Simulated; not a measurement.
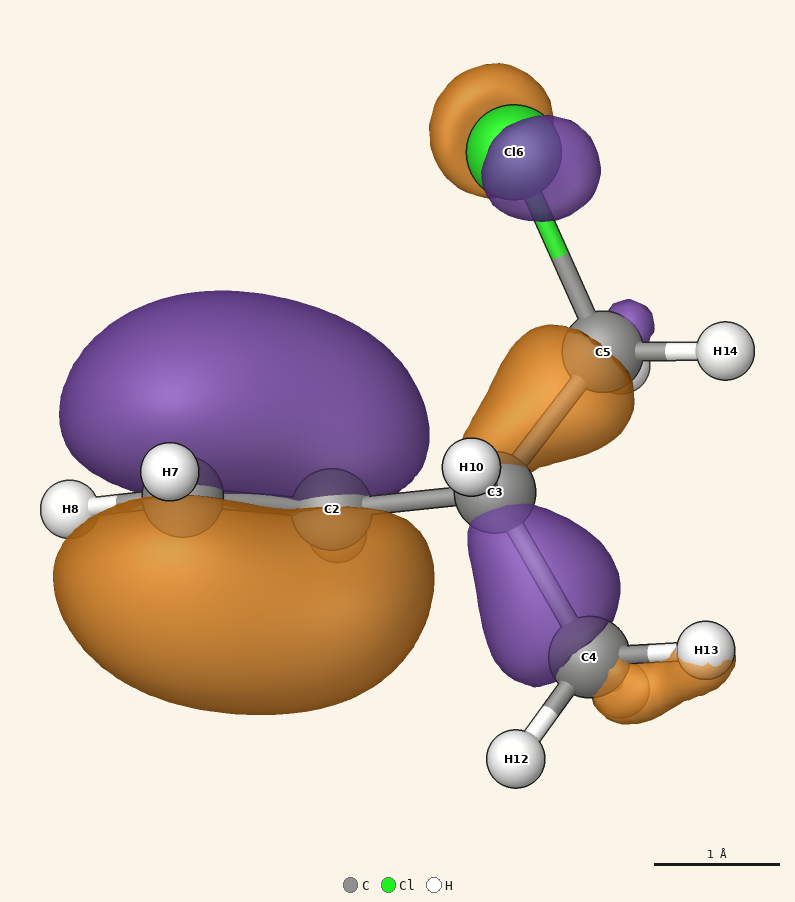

Figure. C$_{5}$H$_{9}$Cl. The HOMO at ±0.1 Å⁻³ᐟ² (orange and purple are the two phases), seen across its widest extent.

Not at a stationary point (largest force 1.0 eV/Å).

All numbers below come from an electronic-structure code, SCF B3LYP, Gaussian basis.

```xyz
15

C     2.1964    0.0884    0.5474
C     1.1108   -0.2676   -0.1518
C    -0.2928    0.1963    0.1712
C    -0.8250    1.0265   -1.0004
C    -1.2439   -0.9784    0.4476
Cl   -0.8229   -1.8419    1.9509
H     2.1315    0.7434    1.4109
H     3.1802   -0.2793    0.2721
H     1.2343   -0.9328   -1.0049
H    -0.2745    0.8481    1.0549
H    -0.8951    0.4303   -1.9175
H    -0.1729    1.8834   -1.2040
H    -1.8239    1.4165   -0.7762
H    -2.2724   -0.6232    0.5676
H    -1.2300   -1.7096   -0.3677
```

> What is the character of this orbital?

It lies mainly on C1 (about 40 %) and C2 (about 35 %); π-bonding across C1–C2. Its energy is −7.17 eV.

Cost: the run behind this (15 atoms in its input) took 7.9 s of wall time on one thread of Arm Neoverse V1. The host was shared, so the time is rough. The program was a development build.
